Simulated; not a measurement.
## Quasiparticle gap of MoS2/WS2 (heterobilayer)

How far does one-shot GW move the PBEsol gap of MoS2/WS2 (heterobilayer)?

Method: PBEsol, then G0W0 on it, plane waves, PAW.

### Step 1. The starting structure

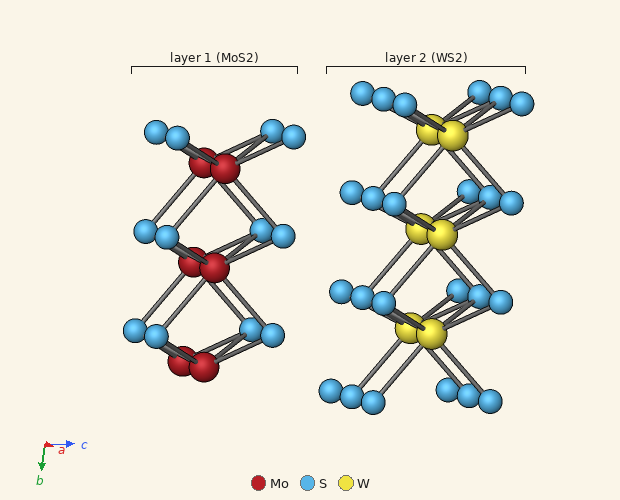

The starting structure, seen from the side, with the c axis across the page (molybdenum red, sulfur blue, tungsten yellow). 2×3×1 cells are drawn. Bonds to atoms that aren't drawn are left out. Some periodic images of atoms are drawn too.

The cell holds 6 atoms: 1 Mo, 4 S and 1 W. Its edges and angles: a = 3.119 Å, b = 3.119 Å, c = 41.100 Å, α = 90.0°, β = 90.0°, γ = 120.0°. Regions: layer 1 (MoS2), 3 atoms (1 Mo and 2 S); layer 2 (WS2), 3 atoms (1 W and 2 S). Vacuum lies along c.

The structure was relaxed with PBEsol-D3(BJ). The runs that relaxed it are not among those shown. Spin-orbit coupling is left out unless a step names it. The default PAW set here is soft_2. Its files were made with PBE. The Coulomb interaction is cut off across the vacuum.

### Step 2. The PBEsol band structure

Levels along a band path and on the mesh show where this functional puts the band edges.

This step: DFT, PBEsol, plane waves, PAW.

input.yaml

```yaml
crystal:
  lattice:
    - [3.1189453554, 0.0, 0.0]
    - [-1.5594726777, 2.7010859108, 0.0]
    - [0.0, 0.0, 41.1]
  atoms:
    - { symbol: Mo, position: [0.3333333333, 0.6666666667, 0.4289280435] }
    - { symbol: S, position: [0.6666666667, 0.3333333333, 0.4668420277] }
    - { symbol: S, position: [0.6666666667, 0.3333333333, 0.3908931614] }
    - { symbol: W, position: [0.6666666667, 0.3333333333, 0.5708338838] }
    - { symbol: S, position: [0.0, 0.0, 0.6091068386] }
    - { symbol: S, position: [0.0, 0.0, 0.5325908099] }
  periodic: [true, true, false]
kpoints:
  mp_grid: { grid: [9, 9, 1] }
  band_path:
    path:
      - [0, 0, 0]
      - [0.5, 0, 0]
      - [0.3333333333333, 0.3333333333333, 0]
      - [0, 0, 0]
    npoints: 10
hamiltonian:
  xc: pbesol
scf:
  occupations: { method: fermi_dirac, width: 0.02 }
  n_extra_bands: 6
output:
  eigenvalues: true
  write_density: true
  write_potential: true
  elf: true
  volumetric_format: npy
```

Command:

```sh
$ dft run input.yaml --threads 3 --pin off --max-ram 92160MiB --backend cuda --events-out ev --progress --plain --runs-dir out --devices 1 --max-vram 13GiB  # rebuilt from the run's record
```

Numbers of over 12 decimals in the logs are rounded to 6 here.

Log:

```text
scf.n_extra_bands = 6 over 26 filled bands (N_el = 52.0): the run solves 32 bands
GPUs: using 1 of 1 available (devices: 1).
Engine: dft, x86_64-unknown-linux-gnu
Pseudopotentials: kind: paw
Pseudopotential: Mo, paw, valence charge 14, recommended cutoff 420 eV (normal), Mo.paw
Pseudopotential: S, paw, valence charge 6, recommended cutoff 420 eV (normal), S.paw
Pseudopotential: W, paw, valence charge 14, recommended cutoff 420 eV (normal), W.paw
Functional definition: PBEsol
  exchange = pbesol_x
  correlation = pbesol_c
device memory: the entry about to start is reckoned to put 3.0 GiB on a device that reports 58.9 GiB free (of which the cap on the GPU budget leaves the run 13.0 GiB)
GPU FFT provider: cuFFT
GPU libraries: cuBLAS 13.8.2, cuFFT 12.4.0, cuSOLVER 12.3.4
Crystal: 6 atoms, lattice volume = 346.249 Å³
Basis set: ecut = 420 eV, 6713 PW (Γ)
Bands: 32, of which v1, the nominal top of the filled ones, is band 26 counted from 1 (25 counted from 0)
Symmetry: 6 space group operations
Space group: P3m1 (ITA 156), of the structure as read, at distance tolerance 7.0e-5 Å
k-points: 12 of 81 (time reversal used)
Non-local potential: Mo, projectors of the file, l = 0: 3, l = 1: 2, l = 2: 2, l = 3: 1
Non-local potential: S, projectors of the file, l = 0: 2, l = 1: 2, l = 2: 2
Non-local potential: W, projectors of the file, l = 0: 3, l = 1: 2, l = 2: 2, l = 3: 1
PAW form: soft (Blöchl's): semilocal exchange-correlation on the pseudo side does not see the compensation charge
PAW frozen core: Mo, regenerated for the run's functional, and the local potential with it (the file was generated under x = pbe(κ = 0.804, μ = 0.219515), c = pbe(β = 0.066725))
PAW frozen core: S, regenerated for the run's functional, and the local potential with it (the file was generated under x = pbe(κ = 0.804, μ = 0.219515), c = pbe(β = 0.066725))
PAW frozen core: W, regenerated for the run's functional, and the local potential with it (the file was generated under x = pbe(κ = 0.804, μ = 0.219515), c = pbe(β = 0.066725))
PAW one-centre angular grid: Mo, 590 points (default); XC on 64 Gauss nodes
PAW one-centre angular grid: S, 110 points (default); XC on 64 Gauss nodes
PAW one-centre angular grid: W, 590 points (default); XC on 64 Gauss nodes
Initial density: superposition of atomic densities (neutral atoms: chi_scale 0, normalization atom), corrected by the library's trained network
Initial wavefunctions: pseudopotential atomic-orbital guess
GPU buffer pool allocated for 165888 grid points (all kernels)
GPU transforms: local potential and band sums: pruned to the plane-wave sphere, on 24×24×288
Functional: x = pbesol(κ = 0.804, μ = 0.123457), c = pbesol(β = 0.046)
SCF iter   1: F=—  HF=-18699.170523 eV  |F-HF|=—  |Δ(HF+E_count)|=         —  Δρ=4.43e-3  dr2=1.30e-1  ethr=1.77e-3  ⟨swp⟩=16.8  Hψ=3216  notcnv=0
preconditioner: auto → Resta (q_TF=auto, 1.989 Å⁻¹)  ε∞=3.1  [insulator: Δε(μ)=1.150 eV  Ē_g=8.222 eV  σ=0.020 eV  W_gap=1.00  n_scr=26 (ndim 8)  ℏωp=12.0 eV  f_vac=0.693  D(μ)=0.00/eV (n_scr^D=0)  ε∞_Penn≈3.1  vacuum switching on, ρ_ref=4.9e-3 e/Å³]
SCF iter   2: F=—  HF=-18699.172283 eV  |F-HF|=—  |Δ(HF+E_count)|=   1.76e-3  Δρ=2.65e-3  dr2=8.32e-2  ethr=2.50e-4  ⟨swp⟩=4.8  Hψ=1049  notcnv=0  defer=24
SCF iter   3: F=—  HF=-18699.164770 eV  |F-HF|=—  |Δ(HF+E_count)|=   7.51e-3  Δρ=1.45e-3  dr2=4.58e-3  ethr=1.60e-4  ⟨swp⟩=3.5  Hψ=657  notcnv=0  defer=26
SCF iter   4: F=—  HF=-18699.167018 eV  |F-HF|=—  |Δ(HF+E_count)|=   2.25e-3  Δρ=7.25e-4  dr2=3.51e-3  ethr=8.81e-6  ⟨swp⟩=4.8  Hψ=1158  notcnv=0
SCF iter   5: F=—  HF=-18699.167249 eV  |F-HF|=—  |Δ(HF+E_count)|=   2.31e-4  Δρ=1.77e-4  dr2=2.56e-4  ethr=6.76e-6  ⟨swp⟩=3.4  Hψ=743  notcnv=0
SCF iter   6: F=—  HF=-18699.167227 eV  |F-HF|=—  |Δ(HF+E_count)|=   2.18e-5  Δρ=8.88e-5  dr2=8.05e-5  ethr=4.92e-7  ⟨swp⟩=3.2  Hψ=815  notcnv=0
SCF iter   7: F=—  HF=-18699.167501 eV  |F-HF|=—  |Δ(HF+E_count)|=   2.74e-4  Δρ=3.85e-5  dr2=1.68e-5  ethr=1.55e-7  ⟨swp⟩=3.1  Hψ=746  notcnv=0
SCF iter   8: F=—  HF=-18699.167502 eV  |F-HF|=—  |Δ(HF+E_count)|=   6.04e-7  Δρ=1.98e-5  dr2=3.25e-6  ethr=3.24e-8  ⟨swp⟩=2.9  Hψ=685  notcnv=0
SCF iter   9: F=—  HF=-18699.167502 eV  |F-HF|=—  |Δ(HF+E_count)|=   1.95e-7  Δρ=9.22e-6  dr2=4.84e-7  ethr=6.26e-9  ⟨swp⟩=3.3  Hψ=782  notcnv=0
SCF iter  10: F=-18699.167502 eV  HF=-18699.167502 eV  |F-HF|=1.33e-8  |Δ(HF+E_count)|=   1.89e-7  Δρ=2.92e-6  dr2=4.66e-8  ethr=1.92e-10  ⟨swp⟩=4.7  Hψ=1675  notcnv=0
SCF 1 converged in 10 iterations: F = -18699.167502 eV  dr2 = 4.66e-8
  greatest PAW one-centre occupation: 1.000 electrons in one spin orbital (limit 2), on the W atom at site 3 (counted from 0), in its partial waves of l = 0
device memory: the entry about to start is reckoned to put 3.9 GiB on a device that reports 60.9 GiB free (of which the cap on the GPU budget leaves the run 13.0 GiB)
NSCF: frozen V_eff on 31 k-points
WARN: The output density's exchange-correlation potential varies sharply where the density is thin. Do not read a vacuum level from v_tot or v_xc, or from such a field of the output density. On a cell that repeats whose density bears no net charge and no dipole along the vacuum's axis use v_es (v_loc + v_h of the components); under efield.dipole_correction with no amplitude use v_es + v_field, which holds any externa [...]
SCF converged after 10 iterations
Free energy (F): -18699.167502 eV
Harris-Foulkes:  -18699.167502 eV  (|F-HF|=1.33e-8)
Internal energy: -18699.167502 eV  (E = F + TS)
E sigma→0 (E₀):  -18699.167502 eV
Fermi energy:    -4.609135 eV
--- Per-component energies (eV) ---
  E_band       = -1200.967292
  E_kinetic    = 1326.851394
  E_local      = -196269.791594  (includes V_loc(G=0)·N_el)
  E_nonlocal   = 261.995619
  E_hartree    = 97296.948510
  E_xc         = -835.868463
  E_vxc        = -821.503202  (∫ρ·V_xc dr)
  E_paw        = -13916.625713  (= ΣΔE_a)
  E_vpaw       = -292.363385  (= ΣTr[D̂ρ^β])
  E_aug_tail   = -0.000033  (compensation charges beyond the density's cutoff)
  E_ewald      = 93436.643889
  E_core_change = 0.678889  (= ΣΔE_core)
  E_smearing   = -0.000000  (= −TS)
  E_closure    = -0.000000  (closes the sum)
  Σ components = -18699.167502   (vs F -18699.167502, Δ=0.00e0)
--- Band table (eV; the first three rows and the last of 12) ---
  k-point 0: bands = [... 22 lower, -7.3011, -7.2289, -6.2362, -5.1751, -2.9843, -2.9843, -2.7545, -2.7545, ... 2 higher]
  k-point 1: bands = [... 22 lower, -7.2536, -6.7845, -6.2621, -5.5386, -3.1726, -3.1306, -2.9765, -2.9702, ... 2 higher]
  k-point 2: bands = [... 22 lower, -7.5389, -6.9664, -6.6265, -6.4336, -3.7628, -3.3524, -3.3053, -3.0571, ... 2 higher]
  k-point 11: bands = [... 22 lower, -8.3166, -8.0389, -5.8552, -5.8081, -3.9934, -3.7463, -2.9016, -2.6454, ... 2 higher]
```

It took 6.6 s on 1 × NVIDIA H100 80GB HBM3 (shared by 6 runs) with 3 threads of AMD EPYC 7R13 (Zen 3), shared host; peak memory 1 GiB.

Numbers from this step:

| Quantity | Value |
| --- | --- |
| filled bands | 26 |
| gap | 1.106 eV |
| valence top at | Γ |
| conduction bottom at | k = (0.167, 0.167, 0.000) |
| least direct gap | 1.815 eV |
| cell height | 41.10 Å |
| thickness between outer atoms | 8.969 Å |
| ionisation potential (top face) | 5.090 eV |
| electron affinity (top face) | 3.985 eV |

Over mesh and path the gap is 1.106 eV, from k = Γ to k = (0.167, 0.167, 0.000). The least direct gap found is 1.815 eV, at k = (0.333, 0.333, 0.000). On the 9×9×1 mesh alone the same run gives 1.182 eV, so that mesh misses an edge of PBEsol: 1.182 − 1.106 = +0.076 eV. The program's warnings for this run: xc potential rough in thin density.

The electronic bands at the labelled points (eV, zero at the top of the highest nominally filled band):

```csv
point,band 23,band 24,band 25,band 26,band 27,band 28,band 29,band 30
Γ,-2.13,-2.05,-1.06,0.00,2.19,2.19,2.42,2.42
M,-1.81,-1.63,-1.52,-1.38,1.78,2.29,2.50,2.74
K,-3.14,-2.86,-0.68,-0.63,1.18,1.43,2.27,2.53
Γ,-2.13,-2.05,-1.06,0.00,2.19,2.19,2.42,2.42
```

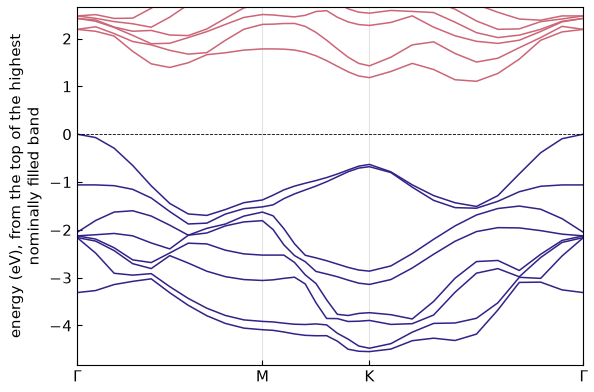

Electronic bands along the path; lines of filled and empty bands in two colours.

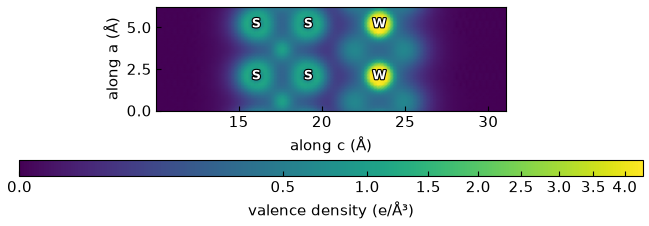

Valence density in the ca plane at fractional y = 0.333, with atoms of S and W within 0.2 Å of it. It is the smooth field of the valence electrons, not physical close to the nuclei. The colour scale is stretched toward low values. The far vacuum is left out of the map.

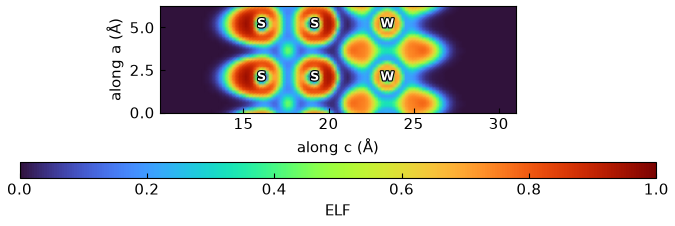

ELF in the ca plane at fractional y = 0.333, with atoms of S and W within 0.2 Å of it. It is the smooth field of the valence electrons, not physical close to the nuclei. The far vacuum is left out of the map.

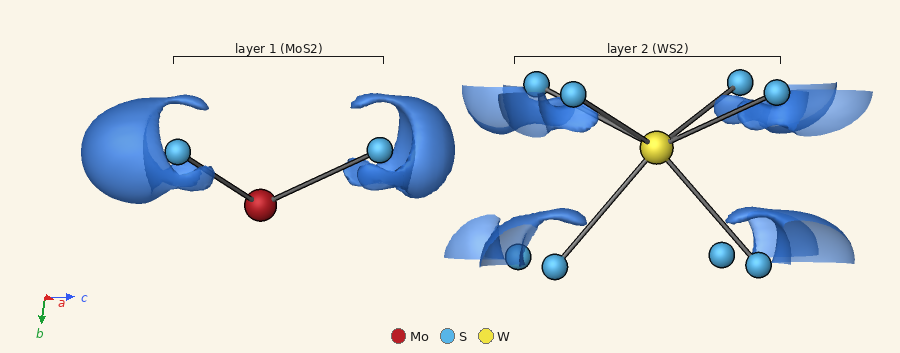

Surface of ELF = 0.85. Bonds to atoms that aren't drawn are left out.

### Step 3. One-shot GW

G0W0 replaces the xc potential by a self-energy built once from the orbitals of the start. Levels are corrected in the window of bands that the input names, at points of the mesh.

This step: G0W0 on PBEsol, plane waves, PAW.

input.yaml, the sections that differ from step 2:

```yaml
kpoints:
  mp_grid: { grid: [9, 9, 1] }
scf:
  occupations: { method: fixed }
  convergence: { dr2_threshold: 1.0e-10 }
gw:
  n_empty_bands: 671
  ecut_chi: 90.0
  qp_bands: [v2, c2]
  qp_kpoints: band_edges
  screening: { model: contour_deformation }
# crystal, hamiltonian: as in step 2
# output: removed
```

Log:

```text
GPUs: using 1 of 1 available (devices: 1).
[...]
GPU FFT provider: cuFFT
GPU libraries: cuBLAS 13.8.2, cuFFT 12.4.0, cuSOLVER 12.3.4
Crystal: 6 atoms, lattice volume = 346.249 Å³
Basis set: ecut = 420 eV, 6713 PW (Γ)
Bands: 32, of which v1, the nominal top of the filled ones, is band 26 counted from 1 (25 counted from 0)
Symmetry: 6 space group operations
[...]
k-points: 12 of 81 (time reversal used)
[...]
GPU buffer pool allocated for 165888 grid points (all kernels)
[...]
SCF iter   1: F=—  HF=-18699.170293 eV  |F-HF|=—  |Δ(HF+E_count)|=         —  Δρ=4.43e-3  dr2=1.29e-1  ethr=1.77e-3  ⟨swp⟩=7.3  Hψ=2364  notcnv=0  defer=44
[...]
SCF iter  14: F=-18699.167502 eV  HF=-18699.167502 eV  |F-HF|=4.37e-11  |Δ(HF+E_count)|=  2.18e-11  Δρ=3.88e-8  dr2=1.16e-11  ethr=1.00e-12  ⟨swp⟩=12.8  Hψ=1977  notcnv=0
SCF 1 converged in 14 iterations: F = -18699.167502 eV  dr2 = 1.16e-11
[...]
NSCF: frozen V_eff on 12 k-points, pencils in batches of 32, up to order 128
the band table was solved once the SCF had ended and its energy, with any forces and stress, was formed, with the checks that follow a solve (2242 applications of the Hamiltonian). They found nothing against the state; the energy, forces and stress were not computed again (output.eigenvalues in the input reference)
[...]
NSCF: frozen V_eff on 12 k-points
G₀W₀ screening: q 1/12
[... further progress lines ...]
[...]
SCF converged after 14 iterations
Free energy (F): -18699.167502 eV
[...]
Internal energy: -18699.167502 eV  (E = F + TS)
E sigma→0 (E₀):  -18699.167502 eV
Fermi energy:    -5.174414 eV
[...]
--- Band table (eV; the first three rows and the last of 12) ---
  k-point 0: bands = [... 22 lower, -7.3005, -7.2283, -6.2355, -5.1744, -2.9836, -2.9836, -2.7539, -2.7539, ... 2 higher]
  k-point 1: bands = [... 22 lower, -7.2529, -6.7838, -6.2615, -5.5379, -3.1720, -3.1299, -2.9759, -2.9695, ... 2 higher]
  k-point 2: bands = [... 22 lower, -7.5383, -6.9657, -6.6259, -6.4329, -3.7621, -3.3517, -3.3047, -3.0564, ... 2 higher]
  k-point 11: bands = [... 22 lower, -8.3159, -8.0383, -5.8545, -5.8075, -3.9927, -3.7456, -2.9010, -2.6448, ... 2 higher]
--- G₀W₀: contour deformation, 7 samples at zero and on the imaginary axis and 2 off it, 81 q-points, 671 empty bands' worth ---
  eigenvalues of the whole cell's RPA ε∞ on this k-mesh (on a slab, of 1 + 4πα/V) = 1.2453, 4.9809, 4.9809; static W/v taken at q = 0 is 0.376084
  gw.qp_kpoints: band_edges: 10 of 12 stored k-points solved, in 1 pass; an edge of the gap read off the rows below is read off those points alone
    valence top: of the k-points left out ik 8 came nearest to being solved in a further pass, in band 25 (counted from 1, as in the quasiparticle table): it holds the edge there only if its correction is more favourable than any solved in that band by at least 1.057 eV; those differ by 0.286 eV
    conduction bottom: of the k-points left out ik 8 came nearest to being solved in a further pass, in band 27 (counted from 1, as in the quasiparticle table): it holds the edge there only if its correction is more favourable than any solved in that band by at least 0.537 eV; those differ by 0.193 eV
    ik  band        ε_KS         Σx   Σc(E_QP)       V_xc       Z   E_QP_lin       E_QP  E_QP is
     0    25     -6.2355   -18.4546     1.0137   -17.3243  0.7368    -6.3524    -6.3521  root
     0    26     -5.1744   -19.3021     0.6109   -18.6222  0.7454    -5.2436    -5.2435  root
     0    27     -2.9836   -13.7282    -4.0507   -18.4013  0.7371    -2.3522    -2.3613  root
     0    28     -2.9836   -13.7282    -4.0507   -18.4013  0.7371    -2.3522    -2.3613  root
     1    25     -6.2615   -18.7181     1.0505   -17.5571  0.7365    -6.3723    -6.3720  root
     1    26     -5.5379   -19.2861     0.8008   -18.4052  0.7438    -5.6180    -5.6179  root
     1    27     -3.1720   -13.5141    -3.9887   -18.0758  0.7328    -2.5908    -2.5990  root
     1    28     -3.1299   -13.7785    -4.1056   -18.5090  0.7395    -2.4958    -2.5050  root
     2    25     -6.6259   -19.0678     1.2179   -17.7269  0.7361    -6.7492    -6.7488  root
     2    26     -6.4329   -19.2531     1.1679   -18.0231  0.7338    -6.4951    -6.4950  root
     2    27     -3.7621   -13.3754    -3.8152   -17.7339  0.7441    -3.2128    -3.2188  root
     2    28     -3.3517   -14.3803    -3.9259   -18.9075  0.7311    -2.7417    -2.7504  root
     3    25     -7.1124   -19.6296     1.9297   -17.5196  0.7307    -7.2934    -7.2927  root
     3    26     -6.8844   -18.9565     1.3675   -17.5255  0.7284    -6.9480    -6.9479  root
     3    27     -3.5486   -14.1010    -4.1253   -18.8451  0.7360    -2.9208    -2.9298  root
     3    28     -3.5158   -15.3957    -4.1600   -20.2619  0.7271    -2.7975    -2.8097  root
     5    25     -6.4401   -19.1460     1.1717   -17.8718  0.7347    -6.5428    -6.5426  root
     5    26     -6.1645   -19.3142     1.1009   -18.1263  0.7389    -6.2516    -6.2514  root
     5    27     -3.7202   -13.3317    -3.7350   -17.5907  0.7449    -3.1906    -3.1961  root
     5    28     -3.4432   -13.7049    -3.9064   -18.2026  0.7385    -2.8442    -2.8520  root
     6    25     -6.7677   -19.4884     1.3561   -17.9930  0.7368    -6.9074    -6.9071  root
     6    26     -6.7187   -19.7258     1.3105   -18.3975  0.7265    -6.7365    -6.7365  root
     6    27     -3.9891   -13.5551    -3.7056   -17.8097  0.7471    -3.4343    -3.4401  root
     6    28     -3.6095   -14.0654    -3.9485   -18.6219  0.7409    -2.9936    -3.0016  root
     7    25     -6.6135   -19.0254     1.3326   -17.5006  0.7446    -6.8066    -6.8058  root
     7    26     -6.5068   -19.3062     1.2472   -18.0118  0.7326    -6.5541    -6.5540  root
     7    27     -3.6484   -14.6500    -4.0333   -19.3292  0.7360    -2.9932    -3.0026  root
     7    28     -3.1851   -15.2135    -4.3039   -20.1767  0.7322    -2.5144    -2.5260  root
     9    25     -6.6236   -19.3722     1.1942   -18.0821  0.7372    -6.7198    -6.7196  root
     9    26     -6.5155   -19.6042     1.1567   -18.4165  0.7331    -6.5465    -6.5465  root
     9    27     -3.9033   -13.8498    -3.7343   -18.1477  0.7463    -3.3335    -3.3396  root
     9    28     -3.2974   -13.8124    -3.9513   -18.3337  0.7419    -2.7198    -2.7274  root
    10    25     -6.2058   -18.8355     0.8015   -17.9288  0.7469    -6.3112    -6.3110  root
    10    26     -6.1477   -19.2203     0.7553   -18.4923  0.7357    -6.1204    -6.1204  root
    10    27     -3.6682   -15.8363    -3.9769   -20.5105  0.7286    -2.9597    -2.9710  root
    10    28     -3.2821   -15.5298    -3.9548   -20.0678  0.7435    -2.6914    -2.6990  root
    11    25     -5.8545   -19.2863     0.4333   -18.9466  0.7356    -5.7609    -5.7608  root
    11    26     -5.8075   -18.8226     0.4830   -18.2474  0.7515    -5.8998    -5.8996  root
    11    27     -3.9927   -16.1786    -3.7719   -20.6675  0.7321    -3.2652    -3.2758  root
    11    28     -3.7456   -15.8539    -3.6985   -20.1369  0.7517    -3.1549    -3.1611  root
```

It took 80 s on 1 × NVIDIA H100 80GB HBM3 (shared by 6 runs) with 3 threads; peak memory 3.2 GiB.

Numbers from this step:

* bands summed: 697
* plane waves in the screening matrix: 717
* q-points in the mesh: 81
* G0W0 gap over the corrected points: 1.803 eV
* k of the valence top: 0, 0, 0
* k of the conduction bottom: 0.1111, 0.2222, 0
* starting gap on the mesh: 1.182 eV
* Z at the valence top: 0.7454
* Z at the conduction bottom: 0.7471
* least direct G0W0 gap over the corrected points: 2.485 eV

Over 10 of 12 irreducible mesh points the G0W0 gap is 1.803 eV, from k = Γ to k = (0.111, 0.222, 0.000). The PBEsol gap of this run on the mesh is 1.182 eV. Other states bound it: the two that bound the G0W0 gap lie 1.185 eV apart in PBEsol, so state for state the correction is 1.803 − 1.185 = +0.618 eV, while gap against gap it is 1.803 − 1.182 = +0.621 eV.

Labels follow the order of the start: v1 is the top filled band, c1 the lowest empty one; levels that stay degenerate share a row, the window can cut a multiplet, doubted levels are not marked in this list, bands outside the window were not corrected, and the list may be a part of the corrected levels. The levels before and after the correction (eV, zero at the valence-band top of each column):

```csv
,conduction bottom,valence top
Kohn-Sham,1.18,0.00
G0W0,1.80,0.00
```

```csv
,level,occupation,energy (eV)
Kohn-Sham,Γ v2,2,-1.061
Kohn-Sham,Γ v1,2,0.000
Kohn-Sham,Γ c1-c2,0,2.191
Kohn-Sham,(0.111 0.222 0) v2,2,-1.593
Kohn-Sham,(0.111 0.222 0) v1,2,-1.544
Kohn-Sham,(0.111 0.222 0) c1,0,1.185
Kohn-Sham,(0.111 0.222 0) c2,0,1.565
G0W0,Γ v2,2,-1.109
G0W0,Γ v1,2,0.000
G0W0,Γ c1-c2,0,2.882
G0W0,(0.111 0.222 0) v2,2,-1.664
G0W0,(0.111 0.222 0) v1,2,-1.493
G0W0,(0.111 0.222 0) c1,0,1.803
G0W0,(0.111 0.222 0) c2,0,2.242
```

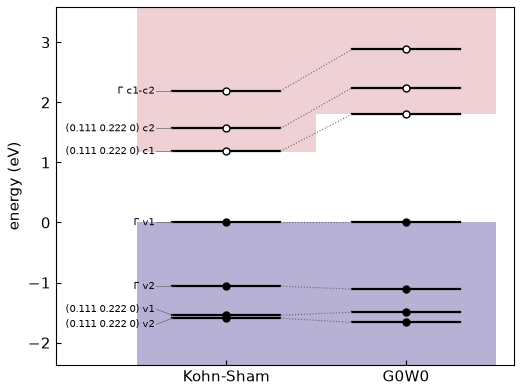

Levels before and after the correction. Shaded: valence and conduction bands. Filled marks are occupied levels, open marks empty ones.

The parts of the quasiparticle energy for the two states that bound the G0W0 gap, in eV on the run's own scale (QP = start + Σx + Σc − Vxc, with Σc at the quasiparticle energy):

```csv
edge,k,band,start,Σx,Σc,Vxc,Z,QP
valence top,Γ,26,−5.174,−19.302,0.611,−18.622,0.745,−5.244
conduction bottom,"(0.111, 0.222, 0.000)",27,−3.989,−13.555,−3.706,−17.810,0.747,−3.440
```

(Continued in part 2 of 2.)

[Paths, hosts, dates, memory and timing lines, banners, echoed tables and standing remarks are left out of the program output.]

[Logs are printed without paths, hosts, clocks, repeated set-up lines and the standing remarks that a program may print on its own settings, such as how far it seeks lower states.]

[Runs of the session that timed out or met a known fault of the program may be left out.]

[Cells called generated may have been cut or substituted from an entry of the Crystallography Open Database or the Materials Project.]

[Hosts, paths, dates, database ids (printed as entryN), source tags and the programs' standing remarks are cut or masked in the printed files.]
